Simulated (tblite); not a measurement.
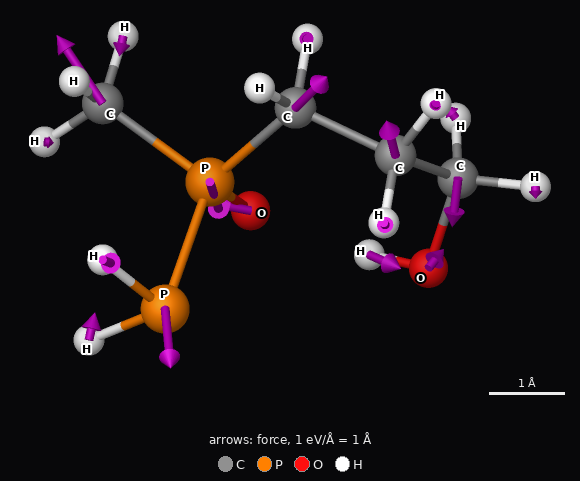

Starting geometry of C₄H₁₂O₂P₂ with the computed forces as purple arrows. Style: ball-and-stick. Shown face on.

Method: tblite, GFN2-xTB geometry optimisation, gas phase. 

> What follows when this structure is relaxed?

It isn't relaxed: the largest force vector, on a P atom, is 1.50 eV/Å. The final displacements have little in common with the starting forces (cosine between the two patterns 0.07). The atom that moves furthest after the best rigid fit is an H atom (1.61 Å). Largest moves by element: H 1.61 Å, O 0.74 Å, P 0.61 Å, C 0.52 Å. Near-neighbour distances that change, for instance: O–P 3.971 → 2.645 Å, C–P 1.805 → 1.860 Å, P–P 2.144 → 2.194 Å, H–O 0.985 → 0.969 Å. Among the angles between lasting bonds that change: P–P–H 97.3° → 90.6°, P–P–H 97.9° → 92.2°, H–P–H 95.7° → 92.1°. Among other motions, groups turn about P–P by about 55°, C–P by about 40°. After 176 geometry steps the energy has fallen by 9.12 kcal/mol.

Cost: the GFN2-xTB geometry optimisation behind this (20 atoms in its input) took 1.2 s on one thread of Arm Neoverse V2, with a peak memory of 0.18 GiB. The host was shared with other jobs, which can slow a run.
